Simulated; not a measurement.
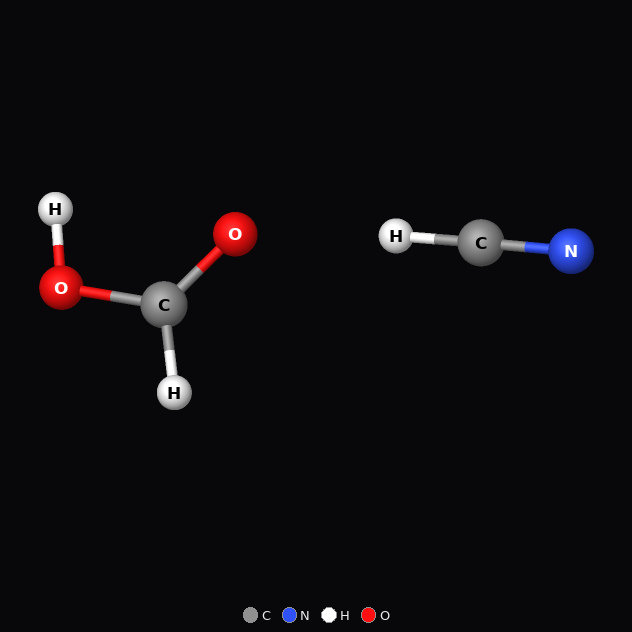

Sticks follow a distance rule. Harmonic vibrations computed with RKS PBE0-D4/def2-TZVP at a stationary point of the same level.

**How many imaginary frequencies does it have?**

A minimum: no imaginary frequency, and the lowest mode lies at 25 cm⁻¹.

**List the wavenumbers.**

18 modes: 25, 34, 122, 141, 144, 646, 705, 880, 882, 1071, 1171, 1335, 1408, 1831, 2208, 3082, 3323, 3758 cm⁻¹.

The PBE0-D4/def2-TZVP vibrational analysis behind this (8 atoms in its input) took 20 s of wall time on 4 threads of AMD EPYC 9R45. The host was shared with other jobs. The program was a development build.
